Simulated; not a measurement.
Consider Cr₂Br₃.

```
CELL_PARAMETERS angstrom
4.06212 0.00000 0.00000
-2.03106 3.51790 0.00000
0.00000 0.00000 10.02649
ATOMIC_POSITIONS crystal
Cr 0.33333 0.66667 0.68470
Cr 0.66667 0.33333 0.31530
Br 0.00000 0.00000 0.50000
Br 0.33333 0.66667 0.19992
Br 0.66667 0.33333 0.80008
```

Space group P-3m1; a structure generated by program, which may or may not match a known phase; the SCF solution may not be the lowest one; the program warned that another magnetic order may lie lower; spin-polarised.

Theory: DFT PBE, scalar-relativistic, plane waves, PAW.

What will maps of the valence pseudo-density, electron localisation function and spin density show?

Answer. Cr–Br (2.62 Å): ρ is about 0.34 e/Å³ halfway, with its minimum of 0.31 e/Å³ about 1.2 Å from Cr; the ELF is about 0.45 at the midpoint.
Cr–Br (2.99 Å): ρ is about 0.17 e/Å³ halfway, with its minimum of 0.15 e/Å³ about 1.3 Å from Cr; the ELF is about 0.30 at the midpoint and 0.10 at its lowest between the atoms; no shared electron pair shows on this line.
The largest spin moments sit on Cr: +3.8 μB and −3.8 μB in one cell of 5 atoms: antiferromagnetic in this solution, which needn't be the ground state, with nearest magnetic neighbours parallel and the sign changing further off. The cell of the calculation (5 atoms) carries 0.0 μB of net spin moment.

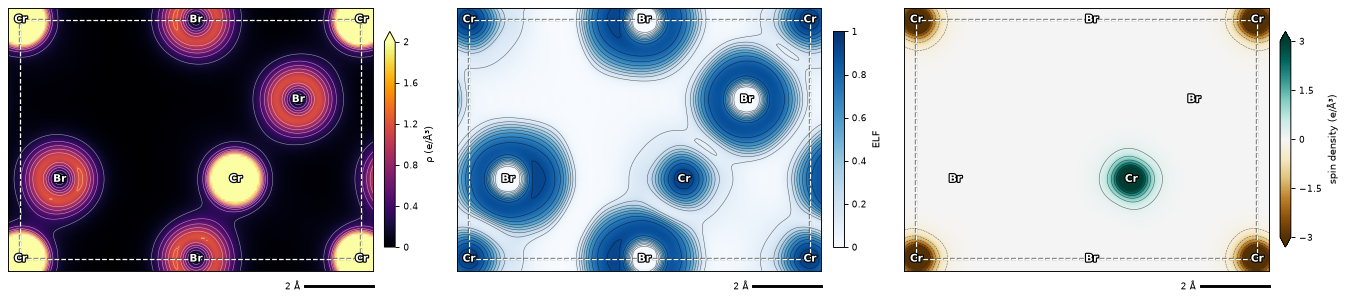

Computed valence pseudo-density, electron localisation function and spin density on the (110) plane of the cell of the magnetic structure, in this order. 

Core electrons are frozen (PAW), and the valence fields are smoothed inside the atomic spheres.

The PBE cell relaxation behind this (5 atoms in its input) took 8.5 min of wall time on one thread of Intel Xeon at 2.7 GHz, with a peak memory of 0.81 GiB. The command was `dft run input.yaml --threads 1 --pin off --max-ram 2560MiB --backend cpu --events-out ev --progress --plain --runs-dir out`. The host was shared, so the time is rough. The program was a development build.
